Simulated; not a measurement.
# AlBH₂+ (doublet): inputs that go wrong

2 inputs are run for AlBH₂+ (doublet) as typed; the log has to tell whether the result can be used and what must change.

Method: the settings change from run to run; program: unnamed code, Gaussian basis.

### Step 1. The system

The geometry is a PBE0/def2-TZVP stationary point (not a proven minimum) of the parent state, kept for this charge and spin.

4 atoms, charge 1, spin multiplicity 2.

Atoms are counted from 1 here; the program's logs count them from 0.

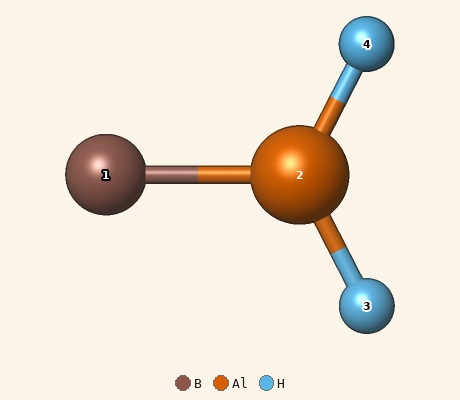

The structure; boron brown, aluminium orange, hydrogen blue; atoms are numbered from 1 in the order of the file.

### Step 2. Try 1

The input, in.yaml:

```yaml
crystal:
  periodic: [false, false, false]
  atoms:
    - {symbol: B, position_ang: [0.000000, 0.000000, 1.551119]}
    - {symbol: Al, position_ang: [0.000000, 0.000000, -0.528209]}
    - {symbol: H, position_ang: [0.000000, -1.411327, -1.248716]}
    - {symbol: H, position_ang: [0.000000, 1.411327, -1.248716]}
basis:
  gaussian: {orbitals: cc-pVDZ}
total_charge: 1
magnetization: {spin_polarized: false, initial_magnetization: 1}
hamiltonian: {xc: r2scan}
correlation: {method: fic_mrcisd_q, electrons: outside_noble_gas, active_space: {window: {electrons: 3, orbitals: 3}}}
scf: {lower_state_search: off}
```

On the command line:

```console
dft run in.yaml --threads 1 --pin off --events-out ev --progress --plain --max-ram 2393MiB
```

What it wrote:

```text
Error: invalid value for `correlation.active_space`: it starts from restricted Hartree–Fock orbitals; set hamiltonian.xc: hf without magnetization.spin_polarized
```

Run time: 0.03 s. Hardware: 1 thread of Intel Xeon Platinum 8488C, shared host.

**Diagnosis.** The run was refused. An active space is asked on a functional's orbitals. Fix: start from Hartree-Fock.

### Step 3. Try 2

The input, in.yaml:

```yaml
crystal:
  periodic: [false, false, false]
  atoms:
    - {symbol: B, position_ang: [0.000000, 0.000000, 1.551119]}
    - {symbol: Al, position_ang: [0.000000, 0.000000, -0.528209]}
    - {symbol: H, position_ang: [0.000000, -1.411327, -1.248716]}
    - {symbol: H, position_ang: [0.000000, 1.411327, -1.248716]}
basis:
  gaussian: {orbitals: 6-31G}
total_charge: 1
magnetization: {spin_polarized: false, initial_magnetization: 1}
correlation: {method: fic_mrcisd_q, electrons: valence, active_space: {window: {electrons: 3, orbitals: 3}, states: [{multiplicity: 3, weights: []}]}}
```

Launched as before.

What it wrote:

```text
Error: set 0 has no weights, but each of its states needs one positive weight
```

Run time: 0.03 s. Hardware: 1 thread of Intel Xeon Platinum 8488C, shared host.

**Diagnosis.** The run was refused. The states' weights or spin are impossible. Cure: give positive weights and a multiplicity that fits.

### Step 4. How the runs ended

| try | level | ended | cause | time |
| --- | --- | --- | --- | --- |
| 1 | MRCISD+Q(3,3)/cc-pVDZ | refused | an active space is asked on a functional's orbitals | 0.03 s |
| 2 | MRCISD+Q(3,3)/6-31G | refused | the states' weights or spin are impossible | 0.03 s |

2 refused.
